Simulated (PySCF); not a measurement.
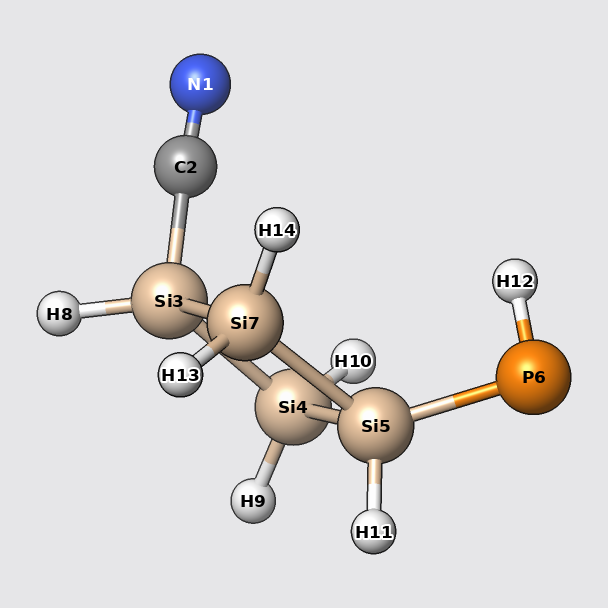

The species is neutral and a spin doublet. The geometry was computed by an optimisation with GFN2-xTB. No frequency run is at hand to confirm it as a minimum. Computed with UKS B3LYP, pcH-1 on C H N P Si, non-relativistic (PySCF 2.14.0). Fermi-contact and spin-dipolar terms alone, no spin-orbit part.

Which nucleus has the largest dipolar (anisotropic) hyperfine coupling?

31P at P6: principal values −299.3, −283.9, 583.3 MHz.

List the isotropic and dipolar parts for the nuclei with the largest dipolar parts, one of each equivalent set. Atoms whose distances differ by more than 0.02 Å in this geometry are listed apart.

| atom | isotope | a_iso (MHz) | dipolar part (MHz) |
| --- | --- | --- | --- |
| P6 | 31P | 104.9 | −299.3, −283.9, 583.3 |
| H12 | 1H | −33.6 | −16.5, 2.8, 13.6 |
| Si7 | 29Si | −57.2 | −14.9, 7.2, 7.8 |
| Si4 | 29Si | −55.5 | −14.4, 6.9, 7.5 |
| Si3 | 29Si | 1.5 | −3.8, 1.8, 2.0 |
| H11 | 1H | −1.5 | −2.0, −1.8, 3.7 |
| Si5 | 29Si | 37.4 | −2.8, −0.3, 3.2 |
| H10 | 1H | −1.9 | −1.6, −0.6, 2.2 |

The geometry is semi-empirical. Around P, Si such bond lengths and angles can be off by a tenth of an ångström or more and by several degrees, and values that hang on the shape move with them.

The PySCF run behind this (14 atoms in its input) took 2.4 min of wall time on one thread of Arm Neoverse V1, with a peak memory of 1.1 GiB. The host was shared, so the time is rough.
